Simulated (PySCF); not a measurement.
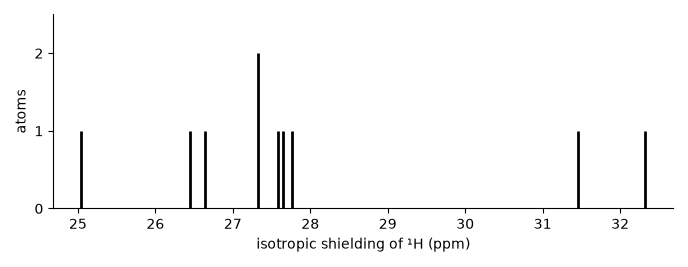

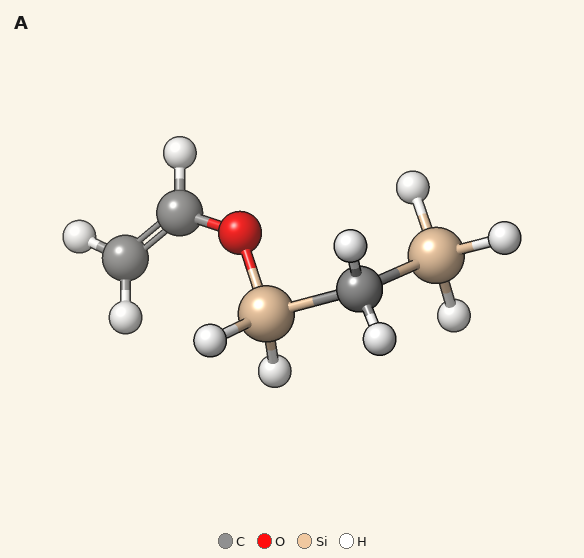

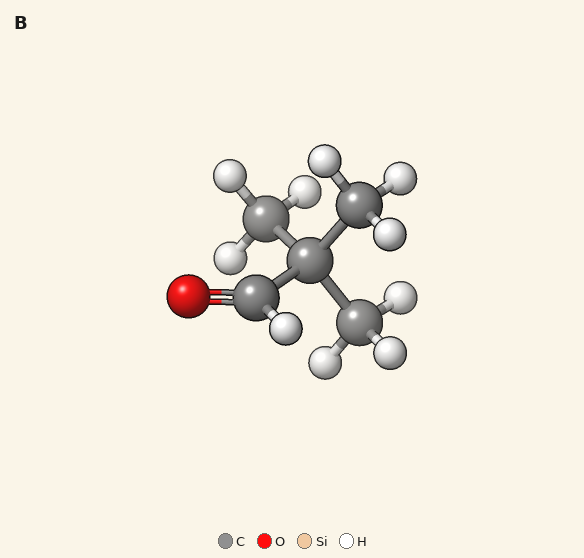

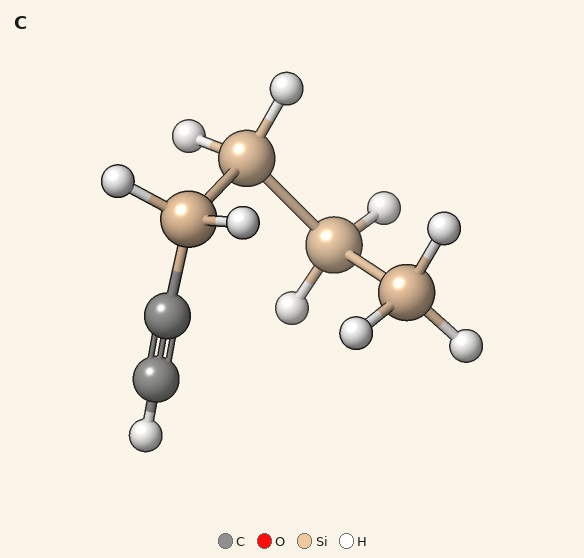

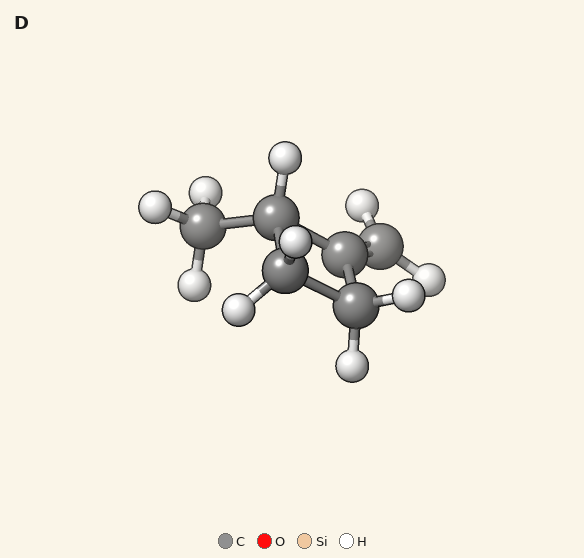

The sticks are computed shieldings of one of the molecules, for one fixed geometry (GFN2-xTB) with near-equal lines merged to their mean. Low shielding means a high chemical shift. Method: GIAO PBE0/pcSseg-1 NMR shielding, non-relativistic, gas phase (PySCF 2.14.0).

Which molecule gives this pattern?

A, `C=CO[SiH2]C[SiH3]`. Its 10 H atoms give lines at 25.04, 26.45, 26.64, 27.33 (2 atoms), 27.58, 27.64, 27.77, 31.46, 32.32 ppm.

The geometry is semi-empirical. Around Si such bond lengths and angles can be off by a tenth of an ångström or more and by several degrees, and values that hang on the shape move with them.

Timing: 4 timed runs behind this (PBE0/pcSseg-1 NMR shielding; inputs of 16 atoms) took 16 to 23 s of wall time each, on one thread (processor not recorded).
